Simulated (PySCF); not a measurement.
**triplet C2H4S at 6 levels**

Aim: a comparison of 6 runs (U-revPBE/aug-cc-pVDZ, UBLYP/aug-cc-pVDZ, UCAM-B3LYP/aug-cc-pVDZ, UPBE/aug-cc-pVDZ, UPBE0/aug-cc-pVDZ, UTPSS/aug-cc-pVDZ) of triplet C2H4S. The job is set up through a Python script.

Program for the calculation: PySCF 2.14.0.

1 further run of the same task is left out (set aside as unsound or not needed).

### Step 1. The molecule

The species is C2H4S (7 atoms), meant as a triplet with charge 0. SMILES of the parent species: `C1CS1`. The coordinates come from a PBE0-D4/def2-TZVP relaxation. That shape belongs to the parent species and isn't relaxed for this state.

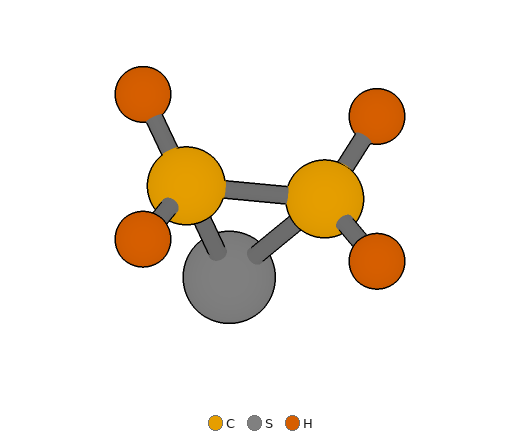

Viewed from a chosen angle; carbon amber, sulfur grey, hydrogen orange.

### Step 2. A single-point energy at U-revPBE/aug-cc-pVDZ (run 1)

Input file geometry.xyz:

```xyz
7
C2H4S
C     -0.515770     0.123480    -0.520180
C      0.600760    -0.036080     0.435470
S     -0.898110    -0.923600     0.895080
H     -0.448740    -0.388430    -1.473330
H     -1.032050     1.076250    -0.547280
H      0.855300     0.806520     1.068140
H      1.438610    -0.658150     0.142080
```

Input file job.py:

```python
from pyscf import gto, dft

molecule = gto.M(
    atom='geometry.xyz',
    verbose=3,
    basis='aug-cc-pvdz',
    charge=0,
    spin=2,
    max_memory=1860,
)

mf = dft.UKS(molecule)
mf.xc = 'revpbe'
mf.conv_tol = 1e-10
mf.grids.level = 5
mf.kernel()
if not mf.converged:
    mf = mf.newton().run(mf.mo_coeff, mf.mo_occ)

e_final = mf.e_tot
print('Final energy', e_final)
```

On the command line:

```bash
$ OMP_NUM_THREADS=1 python job.py
```

Log:

```text
WARN: HOMO -0.0776842528289401 >= LUMO -0.25939547043946

WARN: HOMO -0.0144370321506169 >= LUMO -0.203035997254883

WARN: HOMO -0.0739991449484476 >= LUMO -0.242694842164897

WARN: HOMO -0.0549559164618363 >= LUMO -0.211756539199183

WARN: HOMO -0.0569783765900884 >= LUMO -0.216568717998931

WARN: HOMO -0.055175784428851 >= LUMO -0.213488612507073

WARN: HOMO -0.0560086860481377 >= LUMO -0.214411120132524

WARN: HOMO -0.0558982430080079 >= LUMO -0.214235133551929

WARN: HOMO -0.0558719469377018 >= LUMO -0.214200720044462

WARN: HOMO -0.0558622899826968 >= LUMO -0.214189940295488

WARN: HOMO -0.0558633788506975 >= LUMO -0.214190362539545

WARN: HOMO -0.0558626772170281 >= LUMO -0.214189566688708

WARN: HOMO -0.0558621980982612 >= LUMO -0.21418897932356

converged SCF energy = -476.539790948439  <S^2> = 2.0029398  2S+1 = 3.0019593
Final energy -476.53979094843874
```

It took 39 s on 1 thread of Arm Neoverse V1, shared host; peak memory 0.59 GiB.

### Step 3. A single-point energy at UBLYP/aug-cc-pVDZ (run 2)

Input file start.xyz:

```xyz
7

C     -0.515770     0.123480    -0.520180
C      0.600760    -0.036080     0.435470
S     -0.898110    -0.923600     0.895080
H     -0.448740    -0.388430    -1.473330
H     -1.032050     1.076250    -0.547280
H      0.855300     0.806520     1.068140
H      1.438610    -0.658150     0.142080
```

Input file run.py:

```python
from pyscf import gto, dft

mol = gto.M(
    atom='start.xyz',
    verbose=3,
    basis='aug-cc-pvdz',
    spin=2,
    max_memory=1860,
)

mf = dft.UKS(mol)
mf.xc = 'blyp'
mf.conv_tol = 1e-10
mf.grids.level = 5
mf.kernel()
if not mf.converged:
    mf = mf.newton().run(mf.mo_coeff, mf.mo_occ)

etot = mf.e_tot
print(f'total energy: {etot:.8f} hartree')
```

On the command line:

```bash
$ OMP_NUM_THREADS=1 python run.py
```

Log:

```text
WARN: HOMO -0.0745825177399264 >= LUMO -0.252377381198419

WARN: HOMO -0.00839303635107805 >= LUMO -0.19799899146389

WARN: HOMO -0.0484552453574736 >= LUMO -0.206816631973544

WARN: HOMO -0.0668057831298481 >= LUMO -0.236300080585216

WARN: HOMO -0.0524621311982565 >= LUMO -0.215410842512463

WARN: HOMO -0.0535339113700637 >= LUMO -0.218269142928666

WARN: HOMO -0.0537273798220608 >= LUMO -0.218343363935121

WARN: HOMO -0.0537504122030033 >= LUMO -0.218303009957387

WARN: HOMO -0.0537621255075673 >= LUMO -0.218302950693999

WARN: HOMO -0.0537626063486667 >= LUMO -0.218318346521946

WARN: HOMO -0.0537628606938148 >= LUMO -0.218316850793664

WARN: HOMO -0.0537634654795291 >= LUMO -0.218317374029485

WARN: HOMO -0.053763259397666 >= LUMO -0.21831767087465

converged SCF energy = -476.578346755042  <S^2> = 2.0024781  2S+1 = 3.0016516
total energy: -476.57834676 hartree
```

Run time: 38 s. Hardware: 1 thread of Arm Neoverse V1, shared host; peak memory 0.59 GiB.

Run 3 isn't shown in full; the table further down has it.

### Step 4. A single-point energy at UPBE/aug-cc-pVDZ (run 4)

Input file job.py:

```python
from pyscf import gto, dft

molecule = gto.Mole()
molecule.atom = '''
C   -0.515770   0.123480  -0.520180
C    0.600760  -0.036080   0.435470
S   -0.898110  -0.923600   0.895080
H   -0.448740  -0.388430  -1.473330
H   -1.032050   1.076250  -0.547280
H    0.855300   0.806520   1.068140
H    1.438610  -0.658150   0.142080
'''
molecule.spin = 2
molecule.verbose = 3
molecule.basis = 'aug-cc-pvdz'
molecule.max_memory = 1860
molecule.build()

mf = dft.UKS(molecule)
mf.xc = 'pbe'
mf.conv_tol = 1e-10
mf.grids.level = 5
mf.kernel()
if not mf.converged:
    mf = mf.newton().run(mf.mo_coeff, mf.mo_occ)

etot = mf.e_tot
print(f'total energy: {etot:.8f} hartree')
```

On the command line:

```bash
$ OMP_NUM_THREADS=1 python job.py
```

Log:

```text
WARN: HOMO -0.0796145739702205 >= LUMO -0.260463215251461

WARN: HOMO -0.0118291182255064 >= LUMO -0.204323275112998

WARN: HOMO -0.0628084982658637 >= LUMO -0.228497613598805

WARN: HOMO -0.0579733608711126 >= LUMO -0.218790690106641

WARN: HOMO -0.0575276116030259 >= LUMO -0.218592093165859

WARN: HOMO -0.0568109349260344 >= LUMO -0.217251240946839

WARN: HOMO -0.0573154711063184 >= LUMO -0.217887438414284

WARN: HOMO -0.0573149229210936 >= LUMO -0.217842183714183

WARN: HOMO -0.0572944905454889 >= LUMO -0.217806650108955

WARN: HOMO -0.0572779532683123 >= LUMO -0.217787065347885

WARN: HOMO -0.0572779525202325 >= LUMO -0.217787016073295

WARN: HOMO -0.0572772064601157 >= LUMO -0.217786440417719

converged SCF energy = -476.351336126851  <S^2> = 2.002554  2S+1 = 3.0017022
total energy: -476.35133613 hartree
```

Run time: 36 s. Hardware: 1 thread of Arm Neoverse V1, shared host; peak memory 0.59 GiB.

Run 5 isn't shown in full; the table further down has it.

### Step 5. A single-point energy at UTPSS/aug-cc-pVDZ (run 6)

Input file mol.xyz:

```xyz
7

C     -0.515770     0.123480    -0.520180
C      0.600760    -0.036080     0.435470
S     -0.898110    -0.923600     0.895080
H     -0.448740    -0.388430    -1.473330
H     -1.032050     1.076250    -0.547280
H      0.855300     0.806520     1.068140
H      1.438610    -0.658150     0.142080
```

Input file job.py:

```python
from pyscf import gto, dft

mol = gto.M(
    atom='mol.xyz',
    basis='aug-cc-pvdz',
    verbose=3,
    max_memory=1860,
    spin=2,
)

mf = dft.UKS(mol, xc='tpss')
mf.grids.level = 5
mf.conv_tol = 1e-10
mf.kernel()
if not mf.converged:
    mf = mf.newton().run(mf.mo_coeff, mf.mo_occ)

e_final = mf.e_tot
print('E(%s) = %.9f' % ('TPSS', e_final))
```

On the command line:

```bash
$ OMP_NUM_THREADS=1 python job.py
```

Log:

```text
WARN: HOMO -0.0774097508422531 >= LUMO -0.263875789035374

WARN: HOMO -0.0125801152139244 >= LUMO -0.204316694674342

WARN: HOMO -0.0597145540867454 >= LUMO -0.222529806257959

WARN: HOMO -0.0550604477587853 >= LUMO -0.212466474485348

WARN: HOMO -0.0550043765262465 >= LUMO -0.21224424953264

WARN: HOMO -0.0540394612888635 >= LUMO -0.210490936095492

WARN: HOMO -0.05457461861702 >= LUMO -0.211116121982936

WARN: HOMO -0.0545148984539225 >= LUMO -0.210977778786605

WARN: HOMO -0.0544918308966857 >= LUMO -0.210950859964921

WARN: HOMO -0.0544930609583729 >= LUMO -0.210952806387883

WARN: HOMO -0.0544954536798632 >= LUMO -0.210956180834497

WARN: HOMO -0.0544948446810816 >= LUMO -0.210955454823334

WARN: HOMO -0.054494577026754 >= LUMO -0.210955318506922

converged SCF energy = -476.669857631972  <S^2> = 2.0046296  2S+1 = 3.0030848
E(TPSS) = -476.669857632
```

Wall time 97 s (1 thread of Arm Neoverse V1, shared host); peak memory 0.65 GiB.

### Step 6. All runs side by side

```
run                   level  energy (Eh)  dipole moment (D)  HOMO energy (eV)   ⟨S²⟩  wall time
  1    U-revPBE/aug-cc-pVDZ  -476.539791               1.06             -1.52  2.003       39 s
  2       UBLYP/aug-cc-pVDZ  -476.578347               0.99             -1.46  2.002       38 s
  3  UCAM-B3LYP/aug-cc-pVDZ  -476.581451               1.16             -3.40  2.007       58 s
  4        UPBE/aug-cc-pVDZ  -476.351336               1.07             -1.56  2.003       36 s
  5       UPBE0/aug-cc-pVDZ  -476.394018               1.18             -2.31  2.006       38 s
  6       UTPSS/aug-cc-pVDZ  -476.669858               1.12             -1.48  2.005       97 s
```

### Step 7. Summary of results

| quantity | value |
| --- | --- |
| run 6: total energy | -476.66986 Eh |
| run 6: dipole moment | 1.12 D |
| run 6: HOMO energy (highest over α and β) | -1.48 eV |
| run 6: ⟨S²⟩ | 2.005 |

The dipole moment (its size) runs from 0.99 D (UBLYP/aug-cc-pVDZ) to 1.18 D (UPBE0/aug-cc-pVDZ). Totals of different functionals can't be ranked against each other. All runs together took 5.1 min, the longest 97 s.
